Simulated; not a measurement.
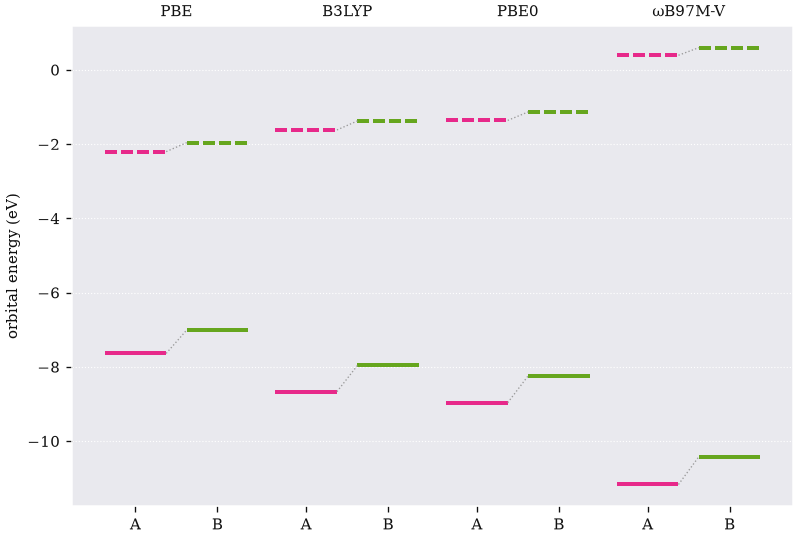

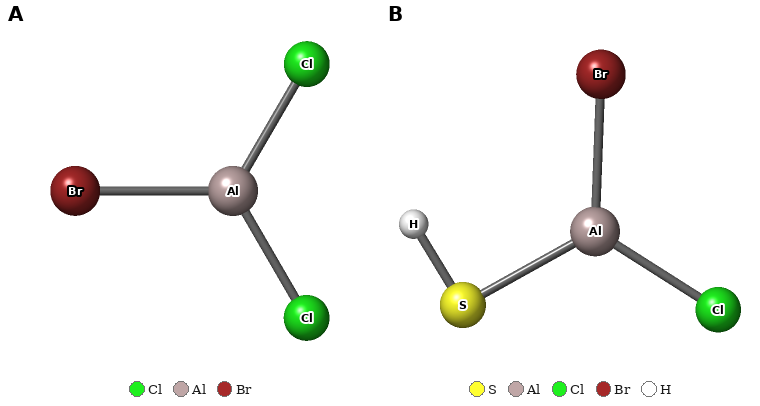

One change: A, AlBrCl₂ (SMILES [Cl][Al]([Cl])[Br]), becomes B, AlHSBrCl (SMILES [SH][Al]([Cl])[Br]). Cl on Al is replaced by SH. HOMO (solid) and LUMO (dashed) computed in def2-TZVPP at PBE0-D4/def2-TZVP geometries, both minima by their frequencies, gas phase. Empty levels above zero depend strongly on the basis.

What does the change do to HOMO and LUMO?

PBE: the HOMO rises by 0.63 eV, the LUMO rises by 0.24 eV, and the separation goes from 5.44 to 5.05 eV. B3LYP: the HOMO rises by 0.71 eV, the LUMO rises by 0.24 eV, and the separation goes from 7.05 to 6.59 eV. PBE0: the HOMO rises by 0.73 eV, the LUMO rises by 0.23 eV, and the separation goes from 7.60 to 7.11 eV. ωB97M-V: the HOMO rises by 0.75 eV, the LUMO rises by 0.21 eV, and the separation goes from 11.56 to 11.01 eV.

Do the functionals agree on the effect?

They agree on the direction for both levels; the HOMO shift lies between 0.63 and 0.75 eV and the LUMO shift between 0.21 and 0.24 eV, while the separations themselves differ by up to 6.1 eV between functionals.
